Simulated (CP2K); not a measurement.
# Naphthalene: bond lengths and angles

Naphthalene (C₁₀H₈), its geometry optimised with PBE in CP2K. Hydrogen atoms carry no label.

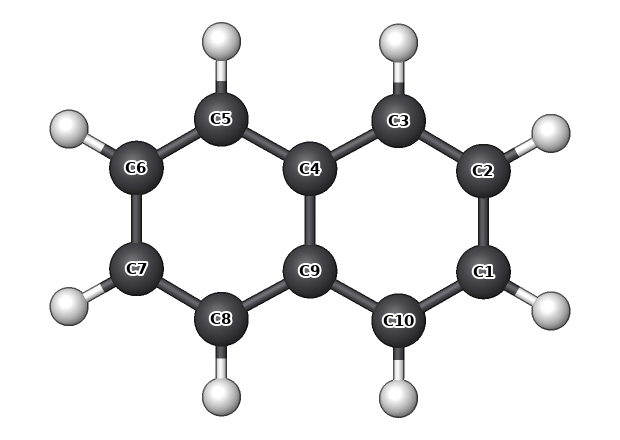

All atoms other than hydrogen lie in one plane, to within 0.01 Å. Among the bonds without hydrogen the shortest is a C–C bond with 1.380 Å, the longest a C–C bond with 1.438 Å.

```
  bond  length (Å)
 C1–C2       1.417
C1–C10       1.380
 C2–C3       1.380
 C3–C4       1.422
 C4–C5       1.421
 C4–C9       1.438
 C5–C6       1.380
 C6–C7       1.417
 C7–C8       1.380
 C8–C9       1.422
C9–C10       1.421
```

```
    angle  degrees
C2–C1–C10    120.2
 C1–C2–C3    120.3
 C2–C3–C4    120.8
 C3–C4–C5    122.3
 C3–C4–C9    118.8
 C5–C4–C9    118.9
 C4–C5–C6    120.9
 C5–C6–C7    120.2
 C6–C7–C8    120.3
 C7–C8–C9    120.8
 C4–C9–C8    118.8
C4–C9–C10    118.9
C8–C9–C10    122.3
C1–C10–C9    120.9
```

The run (CP2K, relaxation, PBE, C10H8, 18 atoms, basis TZV2P-MOLOPT) took 5.8 min on 2 threads of Intel Xeon Platinum 8488C (Sapphire Rapids), shared host.
